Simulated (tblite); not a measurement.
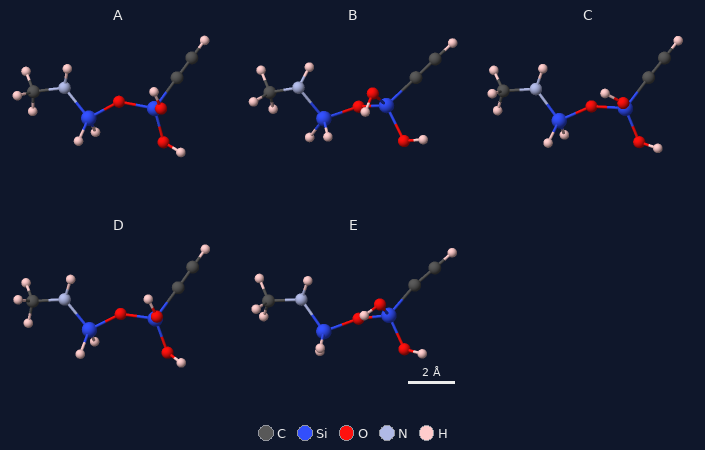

5 geometries from one relaxation of C3H9NO3Si2, in shuffled order. A ball-and-stick model, seen at a tilt.

All numbers below come from GFN2-xTB geometry optimisation, gas phase (tblite). 

Order the frames from highest to lowest energy.

B, E, C, D, A. They are steps 0, 18, 49, 89, 168, at +1.380 eV, +0.187 eV, +0.083 eV, +0.016 eV relative to the last. An H atom moves most after the best rigid fit: 1.47 Å. By element the largest moves are H 1.47 Å, O 1.31 Å, N 0.56 Å, Si 0.45 Å, C 0.39 Å. Among the contacts that change: O–Si 1.738 → 1.619 Å, O–Si 1.715 → 1.630 Å, N–Si 1.788 → 1.711 Å, O–Si 1.699 → 1.623 Å. Among the angles between lasting bonds that change: Si–O–Si 114.9° → 141.0°, Si–N–C 108.7° → 122.6°, Si–O–H 106.9° → 119.4°. Among other motions, groups turn about O–Si by about 135°, O–Si by about 95°, O–Si by about 80°. Over 168 geometry steps the energy falls by 1.380 eV. The run took 1.6 s on 1 thread of Arm Neoverse V1 (shared host).
